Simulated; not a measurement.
# Si3O5: a changed input and its effect

System: Si3O5.
Method of run A: RKS LC-wPBE with omega 0.15 1/bohr/def2-SVP.

The geometry comes from this level: PBE-D4/def2-SVP. Text and figures count atoms from 1; the logs count them from 0 in places.

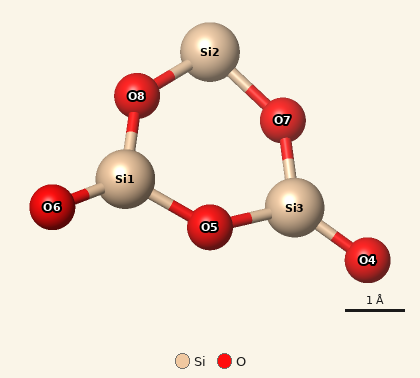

The structure as given in the input (ball-and-stick view, seen at an oblique angle; atoms are numbered from 1 in the order of the input). Bond lengths as drawn: O–Si 1.54 to 1.71 Å.

**Input, run A**
```yaml
crystal:
  periodic: [false, false, false]
  atoms:
    - {symbol: Si, position_ang: [-0.872123, -1.249937, -0.501167]}
    - {symbol: Si, position_ang: [-1.404071, 1.414112, 1.068659]}
    - {symbol: Si, position_ang: [1.464494, 0.653332, 0.050301]}
    - {symbol: O, position_ang: [2.958674, 0.984663, -0.080763]}
    - {symbol: O, position_ang: [0.705052, -0.710092, -0.536639]}
    - {symbol: O, position_ang: [-1.394524, -2.560004, -1.109736]}
    - {symbol: O, position_ang: [0.277690, 1.554399, 0.791349]}
    - {symbol: O, position_ang: [-1.735193, -0.086473, 0.318005]}
basis:
  gaussian: {orbitals: def2-SVP, initial_orbitals: start.molden}
hamiltonian: {xc: {name: LC-wPBE, parameters: {omega: 0.15/bohr}}}
scf: {omitted_lower_state_checks: [starts]}
output: {orbitals: {seedname: orbitals}}
```

Launched with:
```bash
dft run in.yaml --threads 4 --pin off --events-out ev --progress --plain --max-ram 4787MiB
```

Hardware: 4 threads of Arm Neoverse V2, 23 GiB of memory available, shared host.

**Output (run A)**
```
Functional definition: LC-wPBE
  parameter omega = 0.4/bohr
  exchange = pbe_x_sr(omega) + exact_x_lr(omega)
  correlation = pbe_c
  with omega = 0.15/bohr from the input
these checks for a lower state are left out or cut short: starts
1303 factors; their error is unknown
165 factors; integrals over basis functions are off by at most 3.2e-7 eV
mean field evaluation 1: about -33839.6907 eV, gradient 1.5e1 eV
mean field evaluation 2: about -33840.2891 eV, gradient 4.4e-1 eV
mean field evaluation 4: about -33840.1764 eV, gradient 9.5e-2 eV
mean field -33840.17645915 eV, -1243.6035471785 hartree, gradient 4.3e-5 eV, S^2 0.000000; 0 other end points of the search recorded, 0 dependent functions left out
reference -33840.17645920 eV, -1243.6035471801 hartree; 41, 41 occupied and 83, 83 virtual orbitals, 1303 factors
Total energy: -33840.17645920 eV, -1243.6035471801 hartree
Checks for a lower state left out: starts
```

The input of run B differs as follows (lines with − go, lines with + come):
```diff
+total_charge: 1
+magnetization: {spin_polarized: true, initial_magnetization: 1}
```

Predict how the results change.

The two differ by one electron: at this geometry, removing it changes the energy by 10.29 eV. The HOMO goes from −9.29 to −14.06 eV. The LUMO goes from −1.77 to −11.24 eV.

**Output (run B)**
```
Functional definition: LC-wPBE
  parameter omega = 0.4/bohr
  exchange = pbe_x_sr(omega) + exact_x_lr(omega)
  correlation = pbe_c
  with omega = 0.15/bohr from the input
these checks for a lower state are left out or cut short: starts
1303 factors; their error is unknown
165 factors; integrals over basis functions are off by at most 3.2e-7 eV
mean field evaluation 1: about -33829.4604 eV, gradient 1.0e1 eV
mean field evaluation 2: about -33829.9925 eV, gradient 4.1e-1 eV
mean field evaluation 4: about -33829.8836 eV, gradient 6.7e-2 eV
mean field evaluation 8: about -33829.8836 eV, gradient 2.4e-5 eV
mean field -33829.88360375 eV, -1243.2252917192 hartree, gradient 5.1e-6 eV, S^2 0.758682; 0 other end points of the search recorded, 0 dependent functions left out
reference -33829.88360380 eV, -1243.2252917209 hartree; 41, 40 occupied and 83, 84 virtual orbitals, 1303 factors
Total energy: -33829.88360380 eV, -1243.2252917209 hartree
Checks for a lower state left out: starts
```

**The two runs side by side**

| quantity | run A | run B |
| --- | --- | --- |
| outcome | converged | converged |
| total energy (hartree) | −1243.603547 | −1243.225292 |
| HOMO (eV) | −9.29 | −14.06 |
| LUMO (eV) | −1.77 | −11.24 |
| basis functions | 124 | 124 |
| ⟨S²⟩ | – | 0.759 |
| wall time (shared host) | 1.6 s | 8 s |
